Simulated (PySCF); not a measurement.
# Frequency calculation of TiF₃

TiF₃, multiplicity 2, computed with UKS-based PBE0, Ti def2-TZVP, F def2-TZVP; non-relativistic Hamiltonian; density fitting (PySCF 2.14.0).

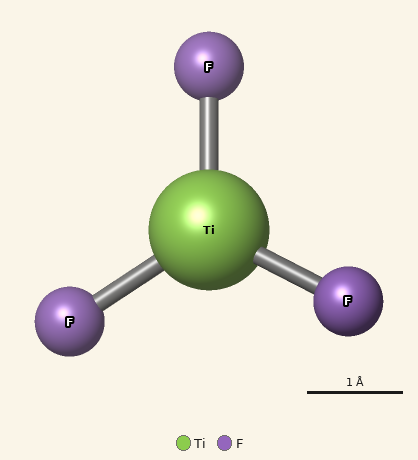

Fig. 1: The structure as given in the input (ball-and-stick view, seen at a tilt). Sticks mark near contacts.

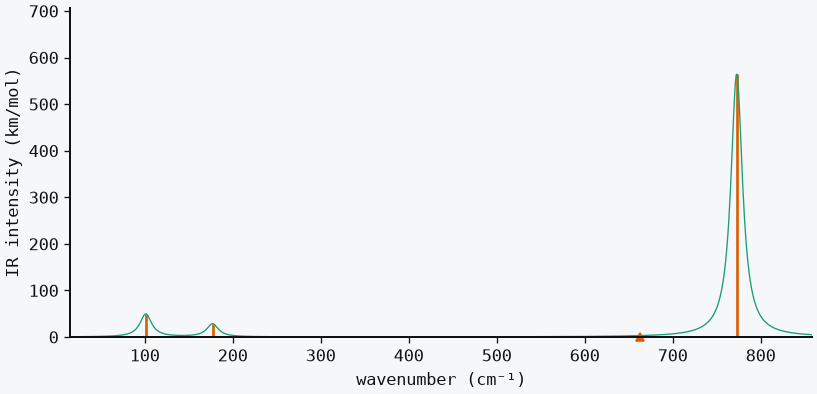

Fig. 2: Harmonic infrared spectrum, unscaled: sticks (degenerate modes added up, dark ones marked on the axis) with a Lorentzian envelope of 16 cm⁻¹ full width, scaled to the tallest stick. 6 modes from 101 to 773 cm⁻¹, none imaginary. The strongest line is at 773 cm⁻¹ (564 km/mol). All modes, in cm⁻¹ (km/mol): 101 (49), 177 (13.9), 177 (13.9), 662 (0.0), 773 (282), 773 (282).

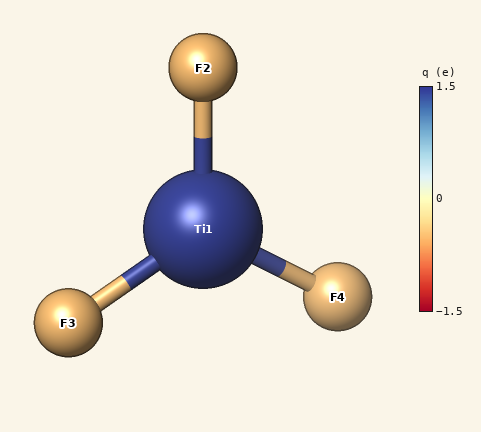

Fig. 3: Mulliken charges, as the colour of each atom (ball-and-stick view, seen at a tilt; atoms are numbered from 1 in the order of the input). By element: Ti +1.45 and F −0.48 e.

The input and output of the run follow.

Input:
```python
from pyscf import gto, scf, dft
mol = gto.M(atom='''
Ti     0.000000     0.000000    -0.000000
F      0.000000     0.000000     1.769583
F      1.532504     0.000000    -0.884791
F     -1.532504     0.000000    -0.884791''',
    basis={'Ti': 'def2-TZVP', 'F': 'def2-TZVP'},
    charge=0, spin=1)
mf = dft.UKS(mol, xc='PBE0')
mf.grids.atom_grid = (75, 302)
aux = {'Ti': 'def2-universal-JKFIT', 'F': 'def2-universal-JKFIT'}
mf = mf.density_fit(auxbasis=aux)
mf.conv_tol = 1e-09
mf.diis_space = 10
mf.max_cycle = 60
mf.verbose = 4
mf.kernel()
```

The script is an equivalent of the set-up of the self-consistent field. The run itself was carried out by a driver, which started from the orbitals of the step before it where there was one and computed the further properties.

Launched with:
```bash
OMP_NUM_THREADS=4 python axn.py task.json out
```

Output:
```
init E= -1148.85328570145
  alpha nocc = 25  HOMO = -0.267793008263965  LUMO = -0.0797053216017509
  beta  nocc = 24  HOMO = -0.438402066441734  LUMO = -0.0913769016621528
  HOMO = -0.267793008264  LUMO = -0.0913769016622  gap/eV = 4.80053
cycle= 1 E= -1148.85328570144  delta_E= 4.55e-12  |g|= 2.19e-06  |ddm|= 2.09e-06
  alpha nocc = 25  HOMO = -0.2677920634736  LUMO = -0.0797041580024635
  beta  nocc = 24  HOMO = -0.438402228068332  LUMO = -0.0913761150240647
  HOMO = -0.267792063474  LUMO = -0.0913761150241  gap/eV = 4.80052
Extra cycle  E= -1148.85328570144  delta_E= 5e-12  |g|= 4.9e-06  |ddm|= 3.33e-06
converged SCF energy = -1148.85328570144  <S^2> = 0.75249455  2S+1 = 2.002493
```

Summary:

| quantity | value |
| --- | --- |
| outcome | converged |
| total energy | −1148.853286 hartree |
| ⟨S²⟩ | 0.752 |
| zero-point energy | 0.006067 hartree |
| dipole moment | 0.00 D |
| wavenumbers, lowest and highest | 101 and 773 cm⁻¹ |
| hardware | 4 threads of Arm Neoverse V1, 24 GiB of memory available, shared host |
| wall time | 44 s (CPU time 2.3 min) |
| peak memory | 1.5 GiB |
